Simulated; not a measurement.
**Run report: V⁺, atomic calculation**

System: V⁺ (Z = 23, 22 electrons) in the configuration [Ar] 3d3 4s1 (open shells shared over both j by 2j + 1).
Method: Dirac Kohn-Sham, PBE, spin-unpolarised, spherical densities, finite nucleus (the in-house radial solver).

### Summary

```
                       quantity                      value
                        outcome                  converged
                   total energy        −948.730245 hartree
                 kinetic energy         958.928831 hartree
        electron–nucleus energy         −2253.6162 hartree
                 Hartree energy         390.925502 hartree
    exchange–correlation energy         −44.968331 hartree
radius at density 0.001 e/bohr³                  4.11 bohr
                 SCF iterations                         14
                       hardware  1 CPU thread, shared host
```

### Input
```
Z 23
configuration [Ar] 3d3 4s1
relativity Dirac
functional pbe,pbe
spin unpolarised
j_filling average
nucleus finite rms 3.6002 fm
c 137.035999084
```

Energies in input and log are in hartree, lengths in bohr (the nuclear radius in fm).

### Log
```
1s1/2   1   2.0000        -197.39454255
2s1/2   1   2.0000         -22.41788300
2p1/2   1   2.0000         -18.93702004
2p3/2   1   4.0000         -18.67608343
3s1/2   1   2.0000          -2.85989382
3p1/2   1   2.0000          -1.91821019
3p3/2   1   4.0000          -1.88769504
3d3/2   1   1.2000          -0.46576572
3d5/2   1   1.8000          -0.46326915
4s1/2   1   1.0000          -0.40055851
Etot -948.7302451674838
Ekin 958.9288305659892
Encl -2253.616246079506
Eh 390.9255018408568
Exc -44.96833149482399
err 2.691345176095412e-09
it 14
```

### Orbitals

```csv
orbital,occupation,energy (eV),⟨r⟩ (bohr),outer maximum (bohr)
1s,2,−5371.4,0.06644,0.0435
2s,2,−610.022,0.3080,0.256
2p1/2,2,−515.303,0.2722,0.207
2p3/2,4,−508.202,0.2749,0.209
3s,2,−77.822,0.9488,0.820
3p1/2,2,−52.197,1.011,0.841
3p3/2,4,−51.367,1.020,0.848
3d3/2,1.2,−12.674,1.380,0.891
3d5/2,1.8,−12.606,1.385,0.893
4s,1,−10.900,3.043,2.61
```

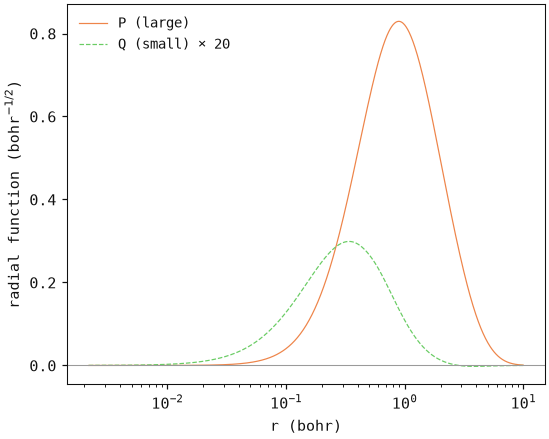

*The large and small radial components of the 3d3/2 spinor.*

The spinor has κ = 2: the large component has l = 2 and 0 radial nodes, the small one has l = 1. The small component carries 0.012 % of the norm; ⟨r⟩ = 1.38 bohr and the eigenvalue is −12.7 eV.

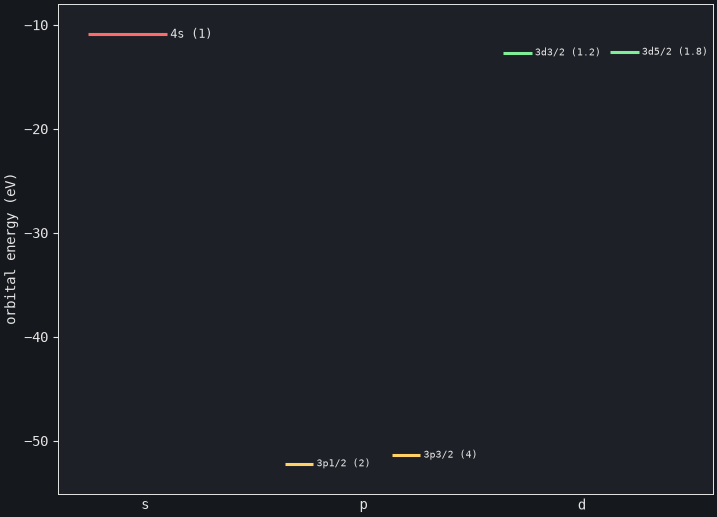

*The outer levels are drawn by angular momentum (occupations in brackets, the lower j at the left of each column).*

The highest occupied level is 4s at −10.9 eV. The highest 3 occupied levels, from the top down, are 4s (−10.9 eV), 3d5/2 (−12.6 eV), 3d3/2 (−12.7 eV). Spin-orbit splittings: 3d 0.0679 eV, 3p 0.830 eV.

The run behind this took 0.12 s on one thread (processor not recorded).
